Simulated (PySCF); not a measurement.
C₅H₁₀ClOSi (doublet)

```xyz
18

C     2.2390    1.4483    0.8876
C     1.4279    0.3223    0.5775
C     0.9267    0.0505   -0.8580
O     0.8966   -1.2531   -1.3263
C    -0.0670    0.4321    0.1767
Cl   -0.7248    2.0543    0.0426
C    -1.0587   -0.5585    0.6965
Si   -2.5611   -0.7577   -0.4724
H     2.1027    2.3799    0.3745
H     2.9436    1.4032    1.6931
H     1.6339   -0.5785    1.1453
H     1.1945    0.8020   -1.5972
H     1.7782   -1.5069   -1.6237
H    -1.3881   -0.2518    1.6909
H    -0.5586   -1.5216    0.7977
H    -2.0835   -1.0883   -1.8112
H    -3.3682   -1.8481    0.0814
H    -3.3418    0.4781   -0.4867
```

Geometry: GFN2-xTB.

Theory: UKS B3LYP, pcH-1 on C Cl H O Si, non-relativistic, mean-field spin-orbit, GIAO in PySCF.

Question: What will maps of the electron density, electron localisation function and spin density show?

Answer: C–C (1.42 Å): ρ is about 2 e/Å³ halfway; the ELF peaks at about 0.95 between the atoms; a covalent bond.
C–Cl (1.76 Å): ρ is about 1.4 e/Å³ halfway; the ELF peaks at about 0.90 between the atoms (a covalent bond).
The unpaired spin (1 electron) lies mostly on C1 (about 0.7) and C5 (about 0.1), in electrons by Hirshfeld's partition.

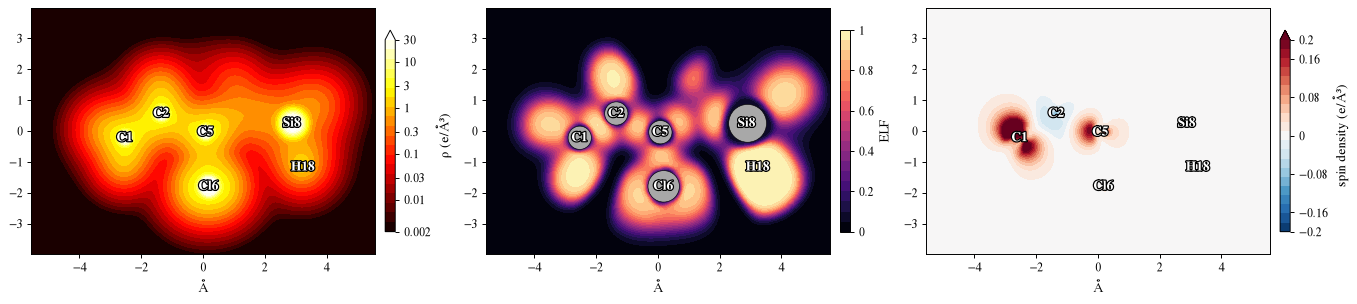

Computed electron density, electron localisation function and spin density on the plane of atoms C2, C5 and Cl6, in this order. Grey discs cover the atomic cores in the ELF map. 

Time and hardware: the PySCF run behind this (18 atoms in its input) took 1.8 min on one thread of Arm Neoverse V2, with a peak memory of 1.1 GiB. The host was shared with other jobs, which can slow a run.
